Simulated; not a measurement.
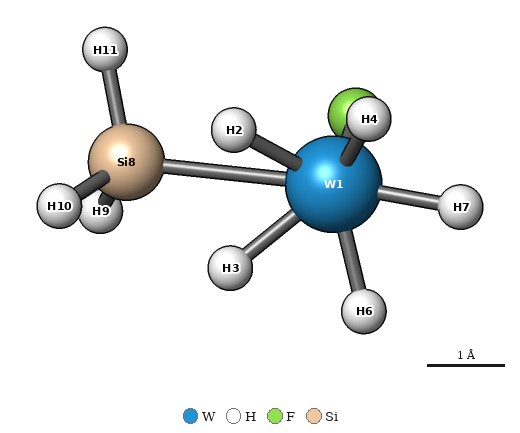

*The input geometry (ball-and-stick view, seen at a tilt; atoms are numbered from 1 in the order of the input). Sticks mark near contacts.*

Bond lengths as drawn: F–W 1.88 Å, H–Si 1.50 to 1.51 Å, H–W 1.71 to 1.75 Å and Si–W 2.76 Å.

## Run report: WSiH8F, molecular dynamics (part 1 of 5)

The run: molecular dynamics of WSiH8F, multiplicity 2. Method and program: UKS BLYP-D4/def2-SVP.

It belongs to a series of runs on one base structure; here: dynamics from the highest image of the converged band. Figures and captions count atoms from 1; the log counts them from 0 in places.

Input file:
```yaml
crystal:
  periodic: [false, false, false]
  atoms:
    - { symbol: W, position_ang: [-0.185905, 0.016192, 0.410082] }
    - { symbol: H, position_ang: [0.376659, 1.123094, 1.638702] }
    - { symbol: H, position_ang: [0.761658, -0.914345, 1.544728] }
    - { symbol: H, position_ang: [0.210006, 1.589934, -0.134669] }
    - { symbol: F, position_ang: [-2.019537, -0.34346, 0.581022] }
    - { symbol: H, position_ang: [0.75024, -1.246893, -0.266636] }
    - { symbol: H, position_ang: [-0.075575, 0.12009, -1.333662] }
    - { symbol: Si, position_ang: [0.029276, -0.066388, 3.155909] }
    - { symbol: H, position_ang: [-0.461175, -1.416124, 3.60999] }
    - { symbol: H, position_ang: [1.397335, 0.168978, 3.714685] }
    - { symbol: H, position_ang: [-0.912983, 0.96892, 3.712047] }
magnetization:
  spin_polarized: true
  initial_magnetization: 1
basis:
  gaussian: { orbitals: def2-SVP }
hamiltonian:
  xc: blyp
  dispersion: d4
md:
  timestep: 0.5
  n_steps: 200
  ensemble: nve
  temperature: 300.0
  initial_velocities: maxwell_boltzmann
  seed: 9551
```

Run as:
```bash
dft run input.yaml --threads 4 --pin off --max-ram 5120MiB --backend cpu --events-out ev --progress --plain --runs-dir out
```

Log:
```
Engine: dft, aarch64-unknown-linux-gnu
Functional definition: BLYP
  parameter beta = 0.0042
  parameter a = 0.04918
  parameter b = 0.132
  parameter c = 0.2533
  parameter d = 0.349
  exchange = b88_x(beta = beta)
  correlation = lyp_c(a = a, b = b, c = c, d = d)
1115 factors; their error is unknown
mean field evaluation 1: about -12540.4710 eV, gradient 2.2e1 eV
mean field evaluation 2: about -12532.6246 eV, gradient 5.6e1 eV
mean field evaluation 4: about -12542.6105 eV, gradient 5.4e0 eV
mean field evaluation 8: about -12542.7696 eV, gradient 3.1e-1 eV
mean field evaluation 16: about -12542.7004 eV, gradient 2.4e-4 eV
mean field -12542.70041840 eV, -460.9357386284 hartree, gradient 3.4e-5 eV, S^2 0.752780; 1 other end points of the search recorded, 0 dependent functions left out
the calculation of the forces begins
reference -12542.70084831 eV, -460.9357544273 hartree; 23, 22 occupied and 81, 82 virtual orbitals, 1115 factors
md step     0: t =     0.00 fs  T =   300.0 K  F+E_penalty+E_count = -12543.21967771 eV  E_kin = 0.349002 eV  conserved = -12542.87067571 eV  (51 SCF iters)
these checks for a lower state are left out or cut short: starts, cluster_reference, orbital_swaps, neighbouring_geometries, increment
1115 factors; their error is unknown
mean field -12542.69612680 eV, -460.9355809150 hartree, gradient 1.7e-5 eV, S^2 0.752775; 0 other end points of the search recorded, 0 dependent functions left out
the calculation of the forces begins
reference -12542.69655650 eV, -460.9355967063 hartree; 23, 22 occupied and 81, 82 virtual orbitals, 1115 factors
md step     1: t =     0.50 fs  T =   296.6 K  F+E_penalty+E_count = -12543.21574054 eV  E_kin = 0.345100 eV  conserved = -12542.87064007 eV  (35 SCF iters, 11 dispersion substeps)
[... from here on the SCF iterations and repeated set-up lines of each step are left out, up to the last step ...]
md step     2: t =     1.00 fs  T =   286.8 K  F+E_penalty+E_count = -12543.20423068 eV  E_kin = 0.333676 eV  conserved = -12542.87055454 eV  (36 SCF iters, 11 dispersion substeps)
md step     3: t =     1.50 fs  T =   271.7 K  F+E_penalty+E_count = -12543.18647308 eV  E_kin = 0.316041 eV  conserved = -12542.87043233 eV  (36 SCF iters, 11 dispersion substeps)
md step     4: t =     2.00 fs  T =   252.8 K  F+E_penalty+E_count = -12543.16438428 eV  E_kin = 0.294094 eV  conserved = -12542.87029064 eV  (36 SCF iters, 11 dispersion substeps)
md step     5: t =     2.50 fs  T =   232.1 K  F+E_penalty+E_count = -12543.14020068 eV  E_kin = 0.270052 eV  conserved = -12542.87014841 eV  (36 SCF iters, 11 dispersion substeps)
md step     6: t =     3.00 fs  T =   211.6 K  F+E_penalty+E_count = -12543.11617084 eV  E_kin = 0.246147 eV  conserved = -12542.87002425 eV  (36 SCF iters, 11 dispersion substeps)
md step     7: t =     3.50 fs  T =   192.8 K  F+E_penalty+E_count = -12543.09425535 eV  E_kin = 0.224322 eV  conserved = -12542.86993355 eV  (35 SCF iters, 11 dispersion substeps)
md step     8: t =     4.00 fs  T =   177.1 K  F+E_penalty+E_count = -12543.07588128 eV  E_kin = 0.205995 eV  conserved = -12542.86988650 eV  (35 SCF iters, 11 dispersion substeps)
md step     9: t =     4.50 fs  T =   165.0 K  F+E_penalty+E_count = -12543.06178715 eV  E_kin = 0.191902 eV  conserved = -12542.86988538 eV  (36 SCF iters, 11 dispersion substeps)
md step    10: t =     5.00 fs  T =   156.5 K  F+E_penalty+E_count = -12543.05198325 eV  E_kin = 0.182057 eV  conserved = -12542.86992589 eV  (36 SCF iters, 11 dispersion substeps)
md step    11: t =     5.50 fs  T =   151.1 K  F+E_penalty+E_count = -12543.04582194 eV  E_kin = 0.175824 eV  conserved = -12542.86999767 eV  (36 SCF iters, 11 dispersion substeps)
md step    12: t =     6.00 fs  T =   147.9 K  F+E_penalty+E_count = -12543.04215983 eV  E_kin = 0.172073 eV  conserved = -12542.87008693 eV  (36 SCF iters, 11 dispersion substeps)
md step    13: t =     6.50 fs  T =   145.6 K  F+E_penalty+E_count = -12543.03957593 eV  E_kin = 0.169397 eV  conserved = -12542.87017887 eV  (36 SCF iters, 11 dispersion substeps)
md step    14: t =     7.00 fs  T =   143.0 K  F+E_penalty+E_count = -12543.03660793 eV  E_kin = 0.166348 eV  conserved = -12542.87025959 eV  (36 SCF iters, 11 dispersion substeps)
md step    15: t =     7.50 fs  T =   139.0 K  F+E_penalty+E_count = -12543.03197581 eV  E_kin = 0.161658 eV  conserved = -12542.87031828 eV  (36 SCF iters, 11 dispersion substeps)
md step    16: t =     8.00 fs  T =   132.7 K  F+E_penalty+E_count = -12543.02476619 eV  E_kin = 0.154421 eV  conserved = -12542.87034474 eV  (36 SCF iters, 11 dispersion substeps)
md step    17: t =     8.50 fs  T =   124.0 K  F+E_penalty+E_count = -12543.01457667 eV  E_kin = 0.144242 eV  conserved = -12542.87033433 eV  (35 SCF iters, 11 dispersion substeps)
md step    18: t =     9.00 fs  T =   112.9 K  F+E_penalty+E_count = -12543.00159742 eV  E_kin = 0.131312 eV  conserved = -12542.87028575 eV  (35 SCF iters, 11 dispersion substeps)
md step    19: t =     9.50 fs  T =   100.1 K  F+E_penalty+E_count = -12542.98663008 eV  E_kin = 0.116428 eV  conserved = -12542.87020240 eV  (35 SCF iters, 11 dispersion substeps)
md step    20: t =    10.00 fs  T =    86.8 K  F+E_penalty+E_count = -12542.97102683 eV  E_kin = 0.100933 eV  conserved = -12542.87009356 eV  (35 SCF iters, 11 dispersion substeps)
md step    21: t =    10.50 fs  T =    74.4 K  F+E_penalty+E_count = -12542.95653699 eV  E_kin = 0.086563 eV  conserved = -12542.86997411 eV  (36 SCF iters, 11 dispersion substeps)
md step    22: t =    11.00 fs  T =    64.6 K  F+E_penalty+E_count = -12542.94506332 eV  E_kin = 0.075199 eV  conserved = -12542.86986426 eV  (36 SCF iters, 11 dispersion substeps)
md step    23: t =    11.50 fs  T =    58.9 K  F+E_penalty+E_count = -12542.93834860 eV  E_kin = 0.068564 eV  conserved = -12542.86978438 eV  (36 SCF iters, 11 dispersion substeps)
md step    24: t =    12.00 fs  T =    58.4 K  F+E_penalty+E_count = -12542.93765324 eV  E_kin = 0.067902 eV  conserved = -12542.86975115 eV  (35 SCF iters, 11 dispersion substeps)
md step    25: t =    12.50 fs  T =    63.4 K  F+E_penalty+E_count = -12542.94349440 eV  E_kin = 0.073722 eV  conserved = -12542.86977278 eV  (36 SCF iters, 11 dispersion substeps)
md step    26: t =    13.00 fs  T =    73.6 K  F+E_penalty+E_count = -12542.95551708 eV  E_kin = 0.085671 eV  conserved = -12542.86984611 eV  (37 SCF iters, 11 dispersion substeps)
md step    27: t =    13.50 fs  T =    88.2 K  F+E_penalty+E_count = -12542.97253365 eV  E_kin = 0.102576 eV  conserved = -12542.86995811 eV  (37 SCF iters, 11 dispersion substeps)
md step    28: t =    14.00 fs  T =   105.4 K  F+E_penalty+E_count = -12542.99271564 eV  E_kin = 0.122627 eV  conserved = -12542.87008875 eV  (51 SCF iters, 11 dispersion substeps)
md step    29: t =    14.50 fs  T =   123.5 K  F+E_penalty+E_count = -12543.01388791 eV  E_kin = 0.143672 eV  conserved = -12542.87021612 eV  (35 SCF iters, 11 dispersion substeps)
md step    30: t =    15.00 fs  T =   140.6 K  F+E_penalty+E_count = -12543.03387354 eV  E_kin = 0.163552 eV  conserved = -12542.87032181 eV  (36 SCF iters, 11 dispersion substeps)
md step    31: t =    15.50 fs  T =   155.1 K  F+E_penalty+E_count = -12543.05087493 eV  E_kin = 0.180483 eV  conserved = -12542.87039191 eV  (35 SCF iters, 11 dispersion substeps)
md step    32: t =    16.00 fs  T =   166.3 K  F+E_penalty+E_count = -12543.06387022 eV  E_kin = 0.193449 eV  conserved = -12542.87042082 eV  (37 SCF iters, 11 dispersion substeps)
md step    33: t =    16.50 fs  T =   174.0 K  F+E_penalty+E_count = -12543.07280088 eV  E_kin = 0.202389 eV  conserved = -12542.87041164 eV  (37 SCF iters, 11 dispersion substeps)
md step    34: t =    17.00 fs  T =   178.7 K  F+E_penalty+E_count = -12543.07831736 eV  E_kin = 0.207943 eV  conserved = -12542.87037396 eV  (35 SCF iters, 11 dispersion substeps)
md step    35: t =    17.50 fs  T =   181.4 K  F+E_penalty+E_count = -12543.08131391 eV  E_kin = 0.210995 eV  conserved = -12542.87031846 eV  (35 SCF iters, 11 dispersion substeps)
md step    36: t =    18.00 fs  T =   182.5 K  F+E_penalty+E_count = -12543.08260341 eV  E_kin = 0.212349 eV  conserved = -12542.87025451 eV  (35 SCF iters, 11 dispersion substeps)
md step    37: t =    18.50 fs  T =   182.7 K  F+E_penalty+E_count = -12543.08278645 eV  E_kin = 0.212598 eV  conserved = -12542.87018888 eV  (35 SCF iters, 11 dispersion substeps)
md step    38: t =    19.00 fs  T =   182.5 K  F+E_penalty+E_count = -12543.08238208 eV  E_kin = 0.212254 eV  conserved = -12542.87012823 eV  (36 SCF iters, 11 dispersion substeps)
md step    39: t =    19.50 fs  T =   182.2 K  F+E_penalty+E_count = -12543.08207125 eV  E_kin = 0.211989 eV  conserved = -12542.87008211 eV  (35 SCF iters, 11 dispersion substeps)
md step    40: t =    20.00 fs  T =   182.7 K  F+E_penalty+E_count = -12543.08262134 eV  E_kin = 0.212562 eV  conserved = -12542.87005952 eV  (36 SCF iters, 11 dispersion substeps)
md step    41: t =    20.50 fs  T =   184.4 K  F+E_penalty+E_count = -12543.08455585 eV  E_kin = 0.214492 eV  conserved = -12542.87006419 eV  (35 SCF iters, 11 dispersion substeps)
md step    42: t =    21.00 fs  T =   187.3 K  F+E_penalty+E_count = -12543.08794429 eV  E_kin = 0.217850 eV  conserved = -12542.87009431 eV  (36 SCF iters, 11 dispersion substeps)
md step    43: t =    21.50 fs  T =   191.0 K  F+E_penalty+E_count = -12543.09239836 eV  E_kin = 0.222254 eV  conserved = -12542.87014389 eV  (36 SCF iters, 11 dispersion substeps)
md step    44: t =    22.00 fs  T =   195.1 K  F+E_penalty+E_count = -12543.09718109 eV  E_kin = 0.226977 eV  conserved = -12542.87020455 eV  (35 SCF iters, 11 dispersion substeps)
md step    45: t =    22.50 fs  T =   198.6 K  F+E_penalty+E_count = -12543.10135528 eV  E_kin = 0.231088 eV  conserved = -12542.87026777 eV  (37 SCF iters, 11 dispersion substeps)
md step    46: t =    23.00 fs  T =   200.8 K  F+E_penalty+E_count = -12543.10393446 eV  E_kin = 0.233609 eV  conserved = -12542.87032519 eV  (35 SCF iters, 11 dispersion substeps)
md step    47: t =    23.50 fs  T =   200.8 K  F+E_penalty+E_count = -12543.10402282 eV  E_kin = 0.233653 eV  conserved = -12542.87036947 eV  (36 SCF iters, 11 dispersion substeps)
md step    48: t =    24.00 fs  T =   198.2 K  F+E_penalty+E_count = -12543.10093521 eV  E_kin = 0.230541 eV  conserved = -12542.87039408 eV  (36 SCF iters, 11 dispersion substeps)
md step    49: t =    24.50 fs  T =   192.5 K  F+E_penalty+E_count = -12543.09429049 eV  E_kin = 0.223897 eV  conserved = -12542.87039324 eV  (35 SCF iters, 11 dispersion substeps)
md step    50: t =    25.00 fs  T =   183.7 K  F+E_penalty+E_count = -12543.08407101 eV  E_kin = 0.213705 eV  conserved = -12542.87036604 eV  (35 SCF iters, 11 dispersion substeps)
md step    51: t =    25.50 fs  T =   172.2 K  F+E_penalty+E_count = -12543.07062226 eV  E_kin = 0.200309 eV  conserved = -12542.87031294 eV  (36 SCF iters, 11 dispersion substeps)
md step    52: t =    26.00 fs  T =   158.5 K  F+E_penalty+E_count = -12543.05461759 eV  E_kin = 0.184379 eV  conserved = -12542.87023826 eV  (35 SCF iters, 11 dispersion substeps)
md step    53: t =    26.50 fs  T =   143.5 K  F+E_penalty+E_count = -12543.03707329 eV  E_kin = 0.166923 eV  conserved = -12542.87015039 eV  (36 SCF iters, 11 dispersion substeps)
md step    54: t =    27.00 fs  T =   128.5 K  F+E_penalty+E_count = -12543.01951077 eV  E_kin = 0.149449 eV  conserved = -12542.87006146 eV  (36 SCF iters, 11 dispersion substeps)
md step    55: t =    27.50 fs  T =   115.1 K  F+E_penalty+E_count = -12543.00394429 eV  E_kin = 0.133954 eV  conserved = -12542.86998985 eV  (35 SCF iters, 11 dispersion substeps)
md step    56: t =    28.00 fs  T =   105.1 K  F+E_penalty+E_count = -12542.99222121 eV  E_kin = 0.122266 eV  conserved = -12542.86995507 eV  (36 SCF iters, 11 dispersion substeps)
md step    57: t =    28.50 fs  T =    99.1 K  F+E_penalty+E_count = -12542.98525754 eV  E_kin = 0.115291 eV  conserved = -12542.86996702 eV  (48 SCF iters, 11 dispersion substeps)
md step    58: t =    29.00 fs  T =    96.9 K  F+E_penalty+E_count = -12542.98279225 eV  E_kin = 0.112771 eV  conserved = -12542.87002146 eV  (36 SCF iters, 11 dispersion substeps)
md step    59: t =    29.50 fs  T =    97.5 K  F+E_penalty+E_count = -12542.98348230 eV  E_kin = 0.113382 eV  conserved = -12542.87010073 eV  (35 SCF iters, 11 dispersion substeps)
md step    60: t =    30.00 fs  T =    99.0 K  F+E_penalty+E_count = -12542.98536152 eV  E_kin = 0.115181 eV  conserved = -12542.87018080 eV  (36 SCF iters, 11 dispersion substeps)
md step    61: t =    30.50 fs  T =   100.1 K  F+E_penalty+E_count = -12542.98667685 eV  E_kin = 0.116432 eV  conserved = -12542.87024438 eV  (36 SCF iters, 11 dispersion substeps)
md step    62: t =    31.00 fs  T =    99.8 K  F+E_penalty+E_count = -12542.98638914 eV  E_kin = 0.116109 eV  conserved = -12542.87028010 eV  (36 SCF iters, 11 dispersion substeps)
md step    63: t =    31.50 fs  T =    97.8 K  F+E_penalty+E_count = -12542.98410712 eV  E_kin = 0.113824 eV  conserved = -12542.87028315 eV  (36 SCF iters, 11 dispersion substeps)
md step    64: t =    32.00 fs  T =    94.3 K  F+E_penalty+E_count = -12542.97993214 eV  E_kin = 0.109678 eV  conserved = -12542.87025429 eV  (36 SCF iters, 11 dispersion substeps)
md step    65: t =    32.50 fs  T =    89.6 K  F+E_penalty+E_count = -12542.97439547 eV  E_kin = 0.104196 eV  conserved = -12542.87019944 eV  (36 SCF iters, 11 dispersion substeps)
md step    66: t =    33.00 fs  T =    84.5 K  F+E_penalty+E_count = -12542.96838764 eV  E_kin = 0.098259 eV  conserved = -12542.87012888 eV  (37 SCF iters, 11 dispersion substeps)
md step    67: t =    33.50 fs  T =    79.9 K  F+E_penalty+E_count = -12542.96302426 eV  E_kin = 0.092970 eV  conserved = -12542.87005472 eV  (37 SCF iters, 11 dispersion substeps)
md step    68: t =    34.00 fs  T =    76.9 K  F+E_penalty+E_count = -12542.95946583 eV  E_kin = 0.089476 eV  conserved = -12542.86999004 eV  (37 SCF iters, 11 dispersion substeps)
md step    69: t =    34.50 fs  T =    76.3 K  F+E_penalty+E_count = -12542.95872264 eV  E_kin = 0.088777 eV  conserved = -12542.86994546 eV  (37 SCF iters, 11 dispersion substeps)
md step    70: t =    35.00 fs  T =    78.7 K  F+E_penalty+E_count = -12542.96148554 eV  E_kin = 0.091558 eV  conserved = -12542.86992789 eV  (37 SCF iters, 11 dispersion substeps)
md step    71: t =    35.50 fs  T =    84.3 K  F+E_penalty+E_count = -12542.96800977 eV  E_kin = 0.098070 eV  conserved = -12542.86994000 eV  (37 SCF iters, 11 dispersion substeps)
md step    72: t =    36.00 fs  T =    92.9 K  F+E_penalty+E_count = -12542.97806711 eV  E_kin = 0.108088 eV  conserved = -12542.86997901 eV  (38 SCF iters, 11 dispersion substeps)
md step    73: t =    36.50 fs  T =   104.0 K  F+E_penalty+E_count = -12542.99097300 eV  E_kin = 0.120934 eV  conserved = -12542.87003868 eV  (37 SCF iters, 11 dispersion substeps)
md step    74: t =    37.00 fs  T =   116.5 K  F+E_penalty+E_count = -12543.00568068 eV  E_kin = 0.135571 eV  conserved = -12542.87010983 eV  (36 SCF iters, 11 dispersion substeps)
md step    75: t =    37.50 fs  T =   129.6 K  F+E_penalty+E_count = -12543.02095108 eV  E_kin = 0.150769 eV  conserved = -12542.87018240 eV  (37 SCF iters, 11 dispersion substeps)
md step    76: t =    38.00 fs  T =   142.1 K  F+E_penalty+E_count = -12543.03560791 eV  E_kin = 0.165360 eV  conserved = -12542.87024766 eV  (36 SCF iters, 11 dispersion substeps)
md step    77: t =    38.50 fs  T =   153.4 K  F+E_penalty+E_count = -12543.04880580 eV  E_kin = 0.178505 eV  conserved = -12542.87030033 eV  (36 SCF iters, 11 dispersion substeps)
md step    78: t =    39.00 fs  T =   163.1 K  F+E_penalty+E_count = -12543.06010331 eV  E_kin = 0.189764 eV  conserved = -12542.87033902 eV  (36 SCF iters, 11 dispersion substeps)
md step    79: t =    39.50 fs  T =   171.0 K  F+E_penalty+E_count = -12543.06927516 eV  E_kin = 0.198911 eV  conserved = -12542.87036465 eV  (36 SCF iters, 11 dispersion substeps)
md step    80: t =    40.00 fs  T =   176.8 K  F+E_penalty+E_count = -12543.07611099 eV  E_kin = 0.205737 eV  conserved = -12542.87037436 eV  (36 SCF iters, 11 dispersion substeps)
md step    81: t =    40.50 fs  T =   180.5 K  F+E_penalty+E_count = -12543.08038658 eV  E_kin = 0.210022 eV  conserved = -12542.87036476 eV  (36 SCF iters, 11 dispersion substeps)
md step    82: t =    41.00 fs  T =   181.9 K  F+E_penalty+E_count = -12543.08196969 eV  E_kin = 0.211637 eV  conserved = -12542.87033254 eV  (36 SCF iters, 11 dispersion substeps)
md step    83: t =    41.50 fs  T =   181.2 K  F+E_penalty+E_count = -12543.08103718 eV  E_kin = 0.210761 eV  conserved = -12542.87027632 eV  (36 SCF iters, 11 dispersion substeps)
md step    84: t =    42.00 fs  T =   178.9 K  F+E_penalty+E_count = -12543.07827647 eV  E_kin = 0.208073 eV  conserved = -12542.87020308 eV  (50 SCF iters, 11 dispersion substeps)
md step    85: t =    42.50 fs  T =   176.0 K  F+E_penalty+E_count = -12543.07483108 eV  E_kin = 0.204704 eV  conserved = -12542.87012668 eV  (35 SCF iters, 11 dispersion substeps)
md step    86: t =    43.00 fs  T =   173.6 K  F+E_penalty+E_count = -12543.07199383 eV  E_kin = 0.201930 eV  conserved = -12542.87006376 eV  (35 SCF iters, 11 dispersion substeps)
md step    87: t =    43.50 fs  T =   172.6 K  F+E_penalty+E_count = -12543.07084717 eV  E_kin = 0.200817 eV  conserved = -12542.87002990 eV  (36 SCF iters, 11 dispersion substeps)
md step    88: t =    44.00 fs  T =   173.6 K  F+E_penalty+E_count = -12543.07198454 eV  E_kin = 0.201950 eV  conserved = -12542.87003474 eV  (35 SCF iters, 11 dispersion substeps)
md step    89: t =    44.50 fs  T =   176.5 K  F+E_penalty+E_count = -12543.07536204 eV  E_kin = 0.205283 eV  conserved = -12542.87007866 eV  (35 SCF iters, 11 dispersion substeps)
md step    90: t =    45.00 fs  T =   180.6 K  F+E_penalty+E_count = -12543.08030113 eV  E_kin = 0.210149 eV  conserved = -12542.87015204 eV  (36 SCF iters, 11 dispersion substeps)
md step    91: t =    45.50 fs  T =   185.2 K  F+E_penalty+E_count = -12543.08564112 eV  E_kin = 0.215401 eV  conserved = -12542.87023966 eV  (36 SCF iters, 11 dispersion substeps)
md step    92: t =    46.00 fs  T =   188.8 K  F+E_penalty+E_count = -12543.08999378 eV  E_kin = 0.219672 eV  conserved = -12542.87032156 eV  (36 SCF iters, 11 dispersion substeps)
md step    93: t =    46.50 fs  T =   190.5 K  F+E_penalty+E_count = -12543.09204340 eV  E_kin = 0.221662 eV  conserved = -12542.87038137 eV  (35 SCF iters, 11 dispersion substeps)
md step    94: t =    47.00 fs  T =   189.5 K  F+E_penalty+E_count = -12543.09080610 eV  E_kin = 0.220398 eV  conserved = -12542.87040795 eV  (36 SCF iters, 11 dispersion substeps)
md step    95: t =    47.50 fs  T =   185.2 K  F+E_penalty+E_count = -12543.08580116 eV  E_kin = 0.215403 eV  conserved = -12542.87039775 eV  (35 SCF iters, 11 dispersion substeps)
md step    96: t =    48.00 fs  T =   177.7 K  F+E_penalty+E_count = -12543.07710911 eV  E_kin = 0.206755 eV  conserved = -12542.87035425 eV  (36 SCF iters, 11 dispersion substeps)
md step    97: t =    48.50 fs  T =   167.7 K  F+E_penalty+E_count = -12543.06532929 eV  E_kin = 0.195044 eV  conserved = -12542.87028542 eV  (36 SCF iters, 11 dispersion substeps)
md step    98: t =    49.00 fs  T =   155.8 K  F+E_penalty+E_count = -12543.05147683 eV  E_kin = 0.181275 eV  conserved = -12542.87020212 eV  (36 SCF iters, 11 dispersion substeps)
md step    99: t =    49.50 fs  T =   143.3 K  F+E_penalty+E_count = -12543.03685707 eV  E_kin = 0.166741 eV  conserved = -12542.87011604 eV  (35 SCF iters, 11 dispersion substeps)
md step   100: t =    50.00 fs  T =   131.4 K  F+E_penalty+E_count = -12543.02292306 eV  E_kin = 0.152883 eV  conserved = -12542.87003956 eV  (35 SCF iters, 11 dispersion substeps)
md step   101: t =    50.50 fs  T =   121.3 K  F+E_penalty+E_count = -12543.01107107 eV  E_kin = 0.141088 eV  conserved = -12542.86998342 eV  (36 SCF iters, 11 dispersion substeps)
md step   102: t =    51.00 fs  T =   113.8 K  F+E_penalty+E_count = -12543.00237338 eV  E_kin = 0.132418 eV  conserved = -12542.86995540 eV  (37 SCF iters, 11 dispersion substeps)
```

Run time: a run of the BLYP-D4/def2-SVP dynamics calculation behind this (11 atoms in its input) took 6.5 min of wall time on 4 threads of Arm Neoverse V2, with a peak memory of 0.19 GiB. The host was shared, so the time is rough. The program was a development build.
